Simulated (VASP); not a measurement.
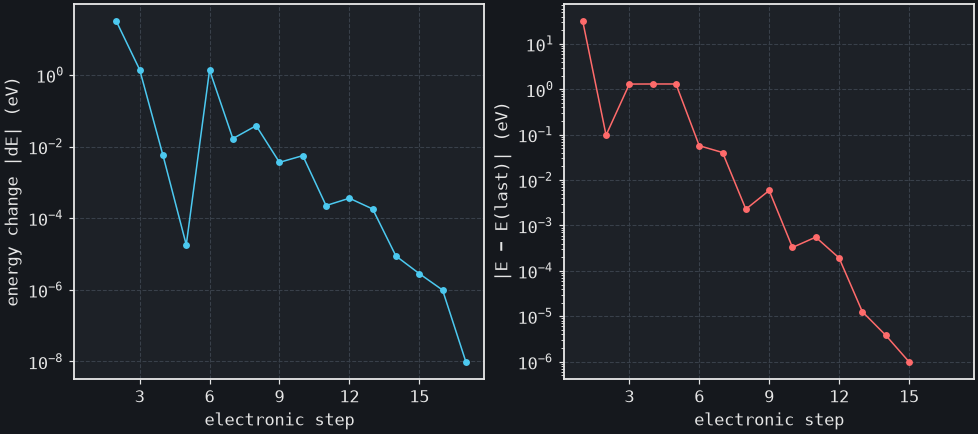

The plot shows the electronic steps of a calculation: energy change |dE|, distance of the free energy from its last value. Energy differences below 3 × 10⁻⁸ eV aren't drawn.

BeSe (2 atoms in the cell), run with VASP.

INCAR
```
ENCUT = 520.000000
EDIFF = 1.00e-07
PREC = Accurate
IBRION = -1
ISIF = 2
NBANDS = 11
NELM = 120
NSW = 0
LASPH = .TRUE.
LCHARG = .FALSE.
LWAVE = .FALSE.
LREAL = .FALSE.
METAGGA = SCAN
AMIX = 0.05
ISMEAR = 0
SIGMA = 0.1
```

KPOINTS
```
KPOINTS created by Atomic Simulation Environment
0
Gamma
8 8 8
0 0 0
```

POSCAR
```
Be Se
 1.0000000000000000
     0.0000000000000000    2.5810353736999998    2.5810353736999998
     2.6455612580999999    0.0000000000000000    2.5810353736999998
     2.6455612580999999    2.5810353736999998    0.0000000000000000
 Be  Se
   1   1
Cartesian
  0.0000000000000000  0.0000000000000000  0.0000000000000000
  1.3227806290499999  1.2905176868499999  1.2905176868499999
```

### Did the calculation converge?

Converged, in 17 steps. The energy change falls unevenly and jumps up by a factor of two or more twice on the way down, most sharply at step 6 (by about 5 orders of magnitude). The jump at step 6 comes where the charge density, held fixed for the first 5 steps, starts to be updated.

### What is the energy change at the start and at the end?

It starts near 30 and ends near 10⁻⁸ eV.

Time and hardware: the VASP run behind this (2 atoms in its input) took 48 s of wall time on one MPI rank of Intel Xeon 6975P-C. Command: `mpirun -np 1 vasp_std`. The host was shared, so the time is rough.
